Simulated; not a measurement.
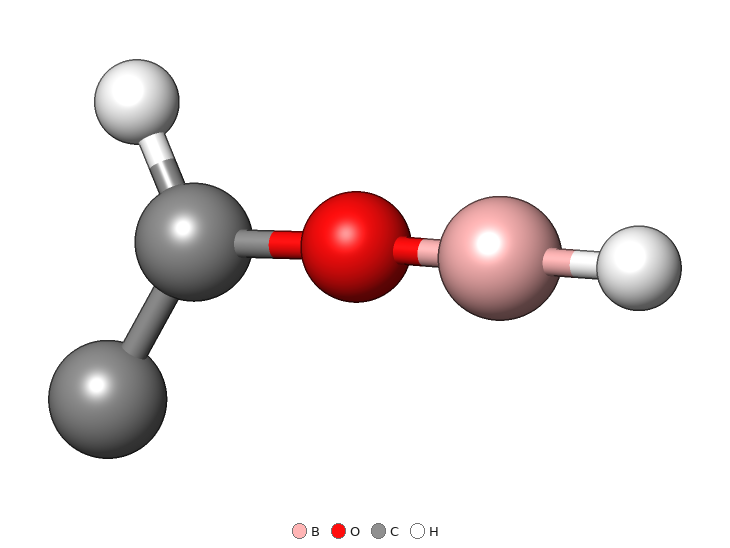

Charge +1, singlet. The computed structure is the end point of a PBE0-D4/def2-TZVP optimisation. No frequency run is at hand to confirm it as a minimum. Method: RKS PBE0-D4/def2-TZVPP.

Predict the main results.

The species is C₂H₂BO⁺.
- HOMO energy (Kohn–Sham orbital): −14.31 eV
- LUMO energy (Kohn–Sham orbital): −9.37 eV
- HOMO–LUMO gap: 4.94 eV

Timing: the PBE0-D4/def2-TZVPP run behind this (6 atoms in its input) took 1.6 s of wall time on 2 threads of Arm Neoverse V1. The host was shared with other jobs. The program was a development build.
